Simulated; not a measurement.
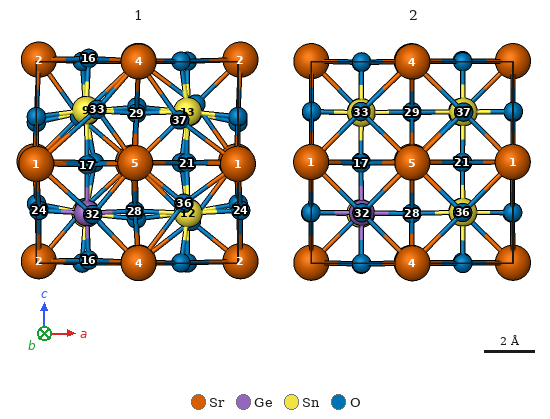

Two geometries of a defect cell of composition Sr7GeSn7O24, drawn at one scale. One is the start of a relaxation, the other its converged end. Style: ball-and-stick. Shown: the cell of the calculation, along the b axis.

The calculation used DFT, PBEsol, PAW, plane waves. Set-up: plane-wave cutoff 420 eV; k-point mesh 1 × 1 × 1; mesh shifted by (0.25, 0.25, 0.25); no spin polarisation; atoms relaxed in a fixed cell; force threshold 0.03 eV/Å; at most 80 steps.

Which of the two is the end point?

Answer. Structure 1 is the relaxed one. The energy falls by 2.753 eV per cell of the calculation in 9 geometry steps. The largest force component goes from 2.4 to 0.017 eV/Å. The atom that moves furthest is an O atom (0.48 Å along [−1 0 −1]). By element the largest moves are O 0.48 Å, Sr 0.16 Å, Sn 0.10 Å, Ge 0.01 Å. The lattice vectors keep their values. Among the contacts that change: O–Sr 2.883 → 3.457 Å, O–Sr 2.925 → 3.435 Å, O–Sr 2.887 → 3.369 Å, O–Sr 2.856 → 3.284 Å. Bond angles that change, for instance: Sn–O–Sn 179.7° → 154.0°, Sn–O–Sn 178.3° → 154.0°, Sn–O–Sn 177.5° → 153.7°.

Limits of the set-up: the periodic images lie only 8.1 Å apart, so the values are limited by the cell's size.

Run time: the PBEsol relaxation behind this (39 atoms in its input) needed 11 s (wall time) on one NVIDIA GB300 GPU, with 8 threads of Arm Neoverse V2. Launch command: `dft run in.yaml --threads 8 --pin off --max-ram 118750MiB --runs-dir r --events-out ev --progress --plain --backend cuda --devices 0,`. The host was shared, so the time is rough. The program was a development build.
